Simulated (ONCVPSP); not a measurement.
# Pseudopotential generation for magnesium: ONCV, LDA (Perdew-Wang 92)

Do these settings give a usable potential? It is generated, then checked for transferability, scattering, ghosts and hardness.

Method: ONCVPSP 4.0.1.1 (patched build), LDA (Perdew-Wang 92), scalar-relativistic.

### Step 1. Settings

The settings as typed:

| Property | Result |
| --- | --- |
| element | magnesium (Mg, Z = 12) |
| type | optimised norm-conserving Vanderbilt (ONCV) |
| frozen core | [He] |
| valence charge | 10 |
| reference configuration | 2s2 2p6 3s2 |
| partial waves | 2s+3s: rc 1.15 bohr, ncon 3, nbas 8, qcut 7.9 1/bohr, 2 projectors; 2p: rc 0.85 bohr, ncon 5, nbas 8, qcut 13.4 1/bohr, 2 projectors, debl 1.6 Ha; d scattering state at 0.23 Ha: rc 1.25 bohr, ncon 4, nbas 9, qcut 7.4 1/bohr, 2 projectors, debl 2.7 Ha |
| local potential | polynomial inside 0.55 bohr (lpopt 2, dvloc0 0 Ha) |
| core correction | polynomial model core, fcfact 0.4 |

The nodes and maxima of the atom's own shells, from an earlier all-electron run, set the scale for the radii.

All-electron outer shells of the reference configuration (LDA (PZ), scalar-relativistic, ld1.x):

| shell | level (eV) | outermost node (bohr) | outermost maximum (bohr) |
| --- | --- | --- | --- |
| 1s | -1253.43 | – | 0.09 |
| 2s | -79.28 | 0.18 | 0.55 |
| 2p | -46.72 | – | 0.48 |
| 3s | -4.79 | 0.90 | 2.53 |
| 3p | -1.38 | 0.96 | 3.50 |

### Step 2. The generation run

Input file Mg.dat:

```
# ATOM AND REFERENCE CONFIGURATION
# atsym  z   nc   nv     iexc    psfile
  Mg 12.00    1    3  -001012      upf
#
#   n    l    f
    1    0    2.00
    2    0    2.00
    2    1    6.00
    3    0    2.00
#
# PSEUDOPOTENTIAL AND OPTIMIZATION
# lmax
    2
#
#   l,   rc,      ep,       ncon, nbas, qcut
    0    1.15    0.00    3    8    7.90
    1    0.85    0.00    5    8   13.40
    2    1.25    0.23    4    9    7.40
#
# LOCAL POTENTIAL
# lloc, lpopt,  rc(5),   dvloc0
    4    2    0.55    0.00
#
# VANDERBILT-KLEINMAN-BYLANDER PROJECTORs
# l, nproj, debl
    0    2    3.90
    1    2    1.60
    2    2    2.70
#
# MODEL CORE CHARGE
# icmod, fcfact, rcfact
    1    0.40    0.00
#
# LOG DERIVATIVE ANALYSIS
# epsh1, epsh2, depsh
   -4.00    5.00    0.02
#
# OUTPUT GRID
# rlmax, drl
    6.00    0.01
#
# TEST CONFIGURATIONS
# ncnf
    4
# nvcnf
#   n    l    f
    3
    2    0    2.00
    2    1    6.00
    3    0    1.00
#
    3
    2    0    2.00
    2    1    6.00
    3    0    0.00
#
    3
    2    0    2.00
    2    1    6.00
    3    0    1.50
#
    3
    2    0    2.00
    2    1    5.00
    3    0    2.00
#
```

The run is started by

```bash
oncvpsp.x < Mg.dat > Mg.out
```

The output, Mg.out (without the consistency checks and plot data):

```text
ONCVPSP  (Optimized Norm-Conservinng Vanderbilt PSeudopotential)
scalar-relativistic version 4.0.1.1, modified

#   n    l    f        energy (Ha)
    1    0    2.00    -4.6062488E+01
    2    0    2.00    -2.9141095E+00
    2    1    6.00    -1.7171481E+00
    3    0    2.00    -1.7573143E-01

Reference configufation results
  iterations    25
  all-electron total energy (Ha)   -1.99456229D+02

Begin loop to  construct optimized pseudo wave functions
and semi-local pseudopoentials for all angular momenta

Calculating optimized projector #   1

 for l=   0

    Fraction of norm inside rc  0.914000
    Optimizing pswf for qcut=   7.91 a_B^-1,  ecut=  31.29 Ha
    Residual kinetic energy error=  2.44D-06 Ha

    Energy error per electron        Cutoff
         Ha          eV             Ha
         0.01000     0.27211       15.61
         0.00100     0.02721       21.15
         0.00010     0.00272       25.49
         0.00001     0.00027       29.04

Calculating optimized projector #   2

 for l=   0

    Fraction of norm inside rc  0.026856
    Optimizing pswf for qcut=   7.91 a_B^-1,  ecut=  31.29 Ha
    Residual kinetic energy error=  2.37D-06 Ha

    Energy error per electron        Cutoff
         Ha          eV             Ha
         0.01000     0.27211        9.54
         0.00100     0.02721       14.99
         0.00010     0.00272       19.63
         0.00001     0.00027       23.69

WARNING wellstate: negative energy specified for n= 3 l=  1
WARNING scattering state with energy  0.25000000
WARNING will be used for the first projector

   Wellstate for l =  1  n =  3
     eigenvalue =   0.2500
     asymptotic potential =   0.7500
     half-point radius =  3.3454

Calculating optimized projector #   1

 for l=   1

    Fraction of norm inside rc  0.729151
    Optimizing pswf for qcut=  13.39 a_B^-1,  ecut=  89.66 Ha
    Residual kinetic energy error=  1.88D-03 Ha

    Energy error per electron        Cutoff
         Ha          eV             Ha
         0.01000     0.27211       75.63
         0.00100     0.02721      121.11
         0.00010     0.00272      250.69
         0.00001     0.00027      288.92

Calculating optimized projector #   2

 for l=   1

    Fraction of norm inside rc  0.047437
    Optimizing pswf for qcut=  13.39 a_B^-1,  ecut=  89.66 Ha
    Residual kinetic energy error=  3.00D-04 Ha

    Energy error per electron        Cutoff
         Ha          eV             Ha
         0.01000     0.27211       59.07
         0.00100     0.02721       80.21
         0.00010     0.00272      101.27
         0.00001     0.00027      221.39

   Wellstate for l =  2  n =  3
     eigenvalue =   0.2300
     asymptotic potential =   0.7300
     half-point radius =  6.5993

   Wellstate for l =  2  n =  4
     eigenvalue =   2.9300
     asymptotic potential =   3.4300
     half-point radius =  2.4991

Calculating optimized projector #   1

 for l=   2

    Fraction of norm inside rc  0.008091
    Optimizing pswf for qcut=   7.41 a_B^-1,  ecut=  27.44 Ha
    Residual kinetic energy error=  8.26D-06 Ha

    Energy error per electron        Cutoff
         Ha          eV             Ha
         0.01000     0.27211        2.73
         0.00100     0.02721        9.45
         0.00010     0.00272       18.48
         0.00001     0.00027       26.79

Calculating optimized projector #   2

 for l=   2

    Fraction of norm inside rc  0.198083
    Optimizing pswf for qcut=   7.41 a_B^-1,  ecut=  27.44 Ha
    Residual kinetic energy error=  1.51D-03 Ha

    Energy error per electron        Cutoff
         Ha          eV             Ha
         0.01000     0.27211       20.52
         0.00100     0.02721       28.83
         0.00010     0.00272       54.36
         0.00001     0.00027      130.88

Construct Vanderbilt / Kleinmman-Bylander projectors

B matrix Hermiticity error, ll=   0
   1   2    1.5502E-04

  Orthonormal projector coefficients  6.4555E+00  1.1487E+00

B matrix Hermiticity error, ll=   1
   1   2    1.5211E-04

  Orthonormal projector coefficients -1.6157E+01 -5.6358E+00

B matrix Hermiticity error, ll=   2
   1   2    1.9521E-05

  Orthonormal projector coefficients -7.8785E+00 -4.5793E+00

Model core correction analysis
  based on d2Exc/dn_idn_j

d2excae - all-electron derivatives

   -6.525390D-02   -5.960251D-02   -2.000216D-03
   -5.960319D-02   -6.203456D-02   -1.938844D-03
   -2.000349D-03   -1.938961D-03   -8.015034D-05

d2excps - pseudofunction derivatives with no core correction

   -6.702275D-02   -6.495526D-02   -2.180053D-03
   -6.495547D-02   -6.573902D-02   -2.161875D-03
   -2.180230D-03   -2.162016D-03   -9.256166D-05

rms 2nd derivative error    2.873539E-03

Polynomial model core charge

d2excps - pseudofunction derivatives with core correction

   -6.197531D-02   -6.177025D-02   -1.905668D-03
   -6.177020D-02   -6.318956D-02   -1.992292D-03
   -1.905767D-03   -1.992411D-03   -7.760511D-05

rms 2nd derivative error    1.545667E-03

Pseudoatom total energy  -63.241236

Diagnostic tests using Vanderbilt-Kleinman-Bylander pseudopotentials
  1 or more projectors used as specified by nproj input data

   l    rcore       rmatch      e in        delta e   norm test  slope test

   0   1.1543454   1.1893939  -2.9141095   0.0000062   1.0001305   1.0001274
   0   1.1543454   1.1893939  -0.1757314   0.0000049   1.0000610   1.0000345

   1   0.8508221   0.8766549  -1.7171481  -0.0000347   1.0001162   1.0001497
   1   0.8508221   0.8766549   0.2500000  -0.0000151   1.0002517   1.0002517

   2   1.2551844   1.2932945   0.2300000   0.0000178   1.0000543   1.0000543
   2   1.2551844   1.2932945   2.9300000   0.0000371   1.0001668   1.0001668

 Testing for bound ghosts
   n   l    E NL Schr. Eq   E Basis Diag.   E Cutoff

   1   0       -2.914103       -2.914072    197.55
   2   0       -0.175726        0.118110    197.55

   2   1       -1.717183       -1.711092    417.53

 Testing for highly-localized positive-energy ghosts
       l    <radius>/rc     E Basis Diag.   E Cutoff

Test configuration 0

   n   l     f        eae           eps        diff
   1   0  2.0000  -46.06248790
   2   0  2.0000   -2.91410945   -2.91410323    6.22D-06
   2   1  6.0000   -1.71714805   -1.71718276   -3.47D-05
   3   0  2.0000   -0.17573143   -0.17572648    4.94D-06

    Total energies and differences
      AE_ref= -1.99456229D+02  AE_tst= -1.99456229D+02  dif=  0.00D+00
      PS_ref= -6.32412362D+01  PS_tst= -6.32412362D+01  dif=  4.26D-14
      PSP excitation error= -4.26D-14

Test configuration 1

   n   l     f        eae           eps        diff
   1   0  2.0000  -46.40244118
   2   0  2.0000   -3.24899108   -3.24926266   -2.72D-04
   2   1  6.0000   -2.05151212   -2.05174287   -2.31D-04
   3   0  1.0000   -0.42340313   -0.42340511   -1.98D-06

    Total energies and differences
      AE_ref= -1.99456229D+02  AE_tst= -1.99159742D+02  dif=  2.96D-01
      PS_ref= -6.32412362D+01  PS_tst= -6.29447455D+01  dif=  2.96D-01
      PSP excitation error= -3.74D-06

Test configuration 2

   n   l     f        eae           eps        diff
   1   0  2.0000  -46.81771190
   2   0  2.0000   -3.65502956   -3.65585830   -8.29D-04
   2   1  6.0000   -2.45626538   -2.45695058   -6.85D-04

    Total energies and differences
      AE_ref= -1.99456229D+02  AE_tst= -1.98606909D+02  dif=  8.49D-01
      PS_ref= -6.32412362D+01  PS_tst= -6.23918876D+01  dif=  8.49D-01
      PSP excitation error= -2.85D-05

Test configuration 3

   n   l     f        eae           eps        diff
   1   0  2.0000  -46.22178126
   2   0  2.0000   -3.07142590   -3.07152593   -1.00D-04
   2   1  6.0000   -1.87426267   -1.87437140   -1.09D-04
   3   0  1.5000   -0.29494756   -0.29494369    3.87D-06

    Total energies and differences
      AE_ref= -1.99456229D+02  AE_tst= -1.99339028D+02  dif=  1.17D-01
      PS_ref= -6.32412362D+01  PS_tst= -6.31240348D+01  dif=  1.17D-01
      PSP excitation error= -5.06D-07

Test configuration 4

   n   l     f        eae           eps        diff
   1   0  2.0000  -47.21824679
   2   0  2.0000   -3.80271092   -3.80851553   -5.80D-03
   2   1  5.0000   -2.62135895   -2.61332708    8.03D-03
   3   0  2.0000   -0.52519257   -0.52544182   -2.49D-04

    Total energies and differences
      AE_ref= -1.99456229D+02  AE_tst= -1.97300662D+02  dif=  2.16D+00
      PS_ref= -6.32412362D+01  PS_tst= -6.10889154D+01  dif=  2.15D+00
      PSP excitation error=  3.25D-03
```

Run time: 5.4 s. Hardware: 1 thread of Neoverse-N1, shared host.

The projector energies used in the p channel were -1.717, 0.250 Ha; the program set a typed value aside.

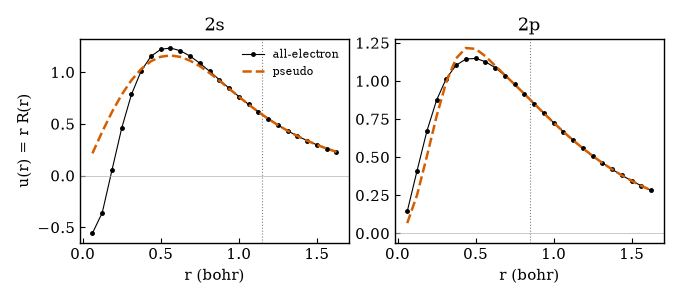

All-electron and pseudo partial waves (2s, 2p), with the matching radii dotted. The curves join 26 sampled radii.

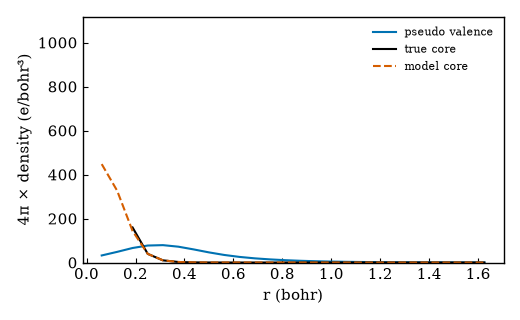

Valence density, true core and model core. The true core is left out near the nucleus, where the program caps it.

### Step 3. Transferability, from the output's test configurations

The tests as a table, with energies relative to 2s2 2p6 3s2.

```tsv
valence configuration	charge	ΔE all-electron (eV)	error AE − PS (meV)
2s2 2p6 3s1	+1	8.068	-0.1
2s2 2p6 3s0	+2	23.111	-0.8
2s2 2p6 3s1.5	+0.5	3.189	0.0
2s2 2p5 3s2	+1	58.656	+88
```

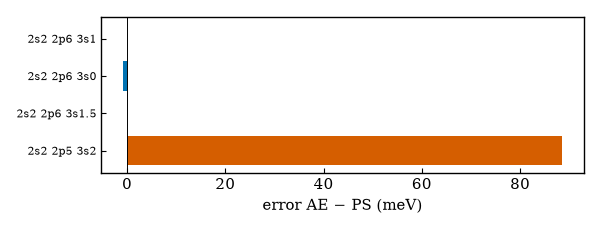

Error of the potential in each test configuration.

### Step 4. Logarithmic derivatives

Taken from the files of the generation run. The phase is arctan(r·R′/R) of the radial function R, unwrapped, with energies in Ha. A pole is an energy at which the radial function vanishes at the test radius. The pseudo phase is shifted by a multiple of π to meet the all-electron one at the reference energy. Levels narrower than the energy grid can be missing from the poles. The last column is the largest difference on the grid between −0.5 and +0.5 Ha.

| channel | radius (bohr) | reference (Ha) | poles AE | poles PS | window around the reference with phases within 0.05 rad (Ha) | largest difference near zero (rad) |
| --- | --- | --- | --- | --- | --- | --- |
| s | 1.17 | -0.18 | -2.09 | -2.09 | the whole range | 0.000 |
| p | 0.86 | -1.72 | 0.76 | 0.76 | the whole range | 0.000 |
| d | 1.27 | 0.23 | none | none | the whole range | 0.000 |

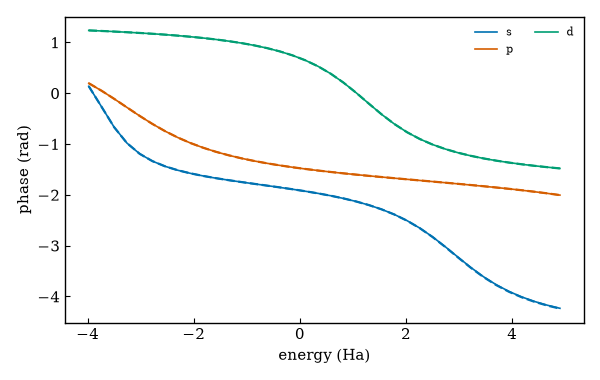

Phases by channel: all-electron solid, pseudo dashed.

### Step 5. Plane-wave cutoff and ghosts

Read off the output, the cutoffs (Ha) at which the residual kinetic energy of the hardest occupied pseudo-wave falls to 1 and 0.1 mHa per electron: 121 Ha and 251 Ha.

The program's own ghost test: no bound ghost flagged; no localised positive-energy state flagged.

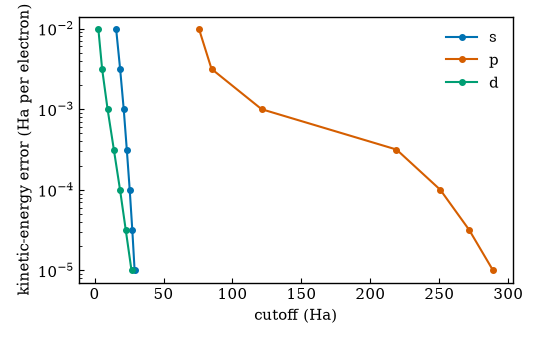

Convergence profile of the first projector's wave in each channel.

### Step 6. Results

```
                                                quantity                     value
  cutoffs for 1 and 0.1 mHa per electron, occupied waves         121 Ha and 251 Ha
                                            bound ghosts                none found
                                          GHOST(+) flags        none at low energy
                            largest test error (AE − PS)  +88 meV, for 2s2 2p5 3s2
largest phase difference near zero energy, channels read                 0.000 rad
 rms error of d²Exc/dn², without and with the model core         2.87 and 1.55 mHa
                 projector energies reset by the program       p: -1.717, 0.250 Ha
```

In words: By total energies transferability is fair: the largest error is 88 meV on 58.7 eV, for 2s2 2p5 3s2. That test lies far up in energy; among those under 40 eV, nearer to bonding, the largest error is 0.8 meV. It counts as very hard, with 121 Ha needed at the looser tolerance. At the looser tolerance the 2p wave is the slowest; 2s needs 21 Ha. No bound ghost shows below the valence levels. Near zero energy the phases of the channels with partial waves agree within 0.001 rad. These are tests on the free atom; a crystal test is still owed.
